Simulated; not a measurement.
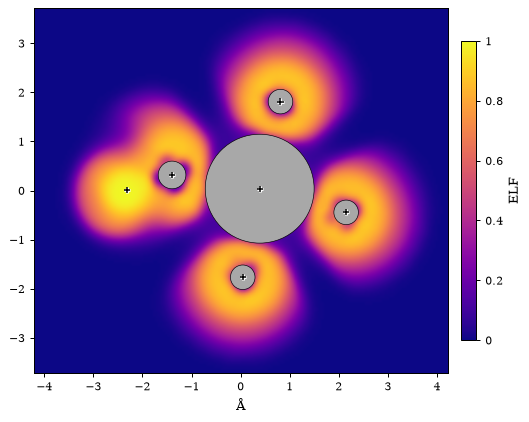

The electron localisation function on a plane through atoms (crosses mark nuclei in the plane; grey discs cover the cores).

Computed with isolated molecule in a Gaussian basis; Kohn-Sham density functional theory, functional PBE0.

Candidates:
A. AsGaH$_{6}$O$_{3}$
B. CH$_{3}$NO$_{4}$Ti
C. F$_{5}$HMoO

Which system is this?

Candidate C: F$_{5}$HMoO on the plane of atoms F1, Mo6 and O7, which holds F, Mo, O and H. Mo–O (1.81 Å): the ELF peaks at about 0.80 in the valence shell of O, 0.5 Å from its nucleus, and drops to about 0.25 between the two atoms. Mo–F (1.82 Å): the ELF peaks at about 0.80 in the valence shell of F, 0.5 Å from its nucleus, and drops to about 0.20 between the two atoms.

Run times: 3 timed runs behind this needed 8.1 to 12 s of wall time each, on 2 threads of Intel Xeon Platinum 8259CL (Skylake/Cascade Lake) or Intel Xeon Platinum 8488C (Sapphire Rapids). Shared hosts; development build.
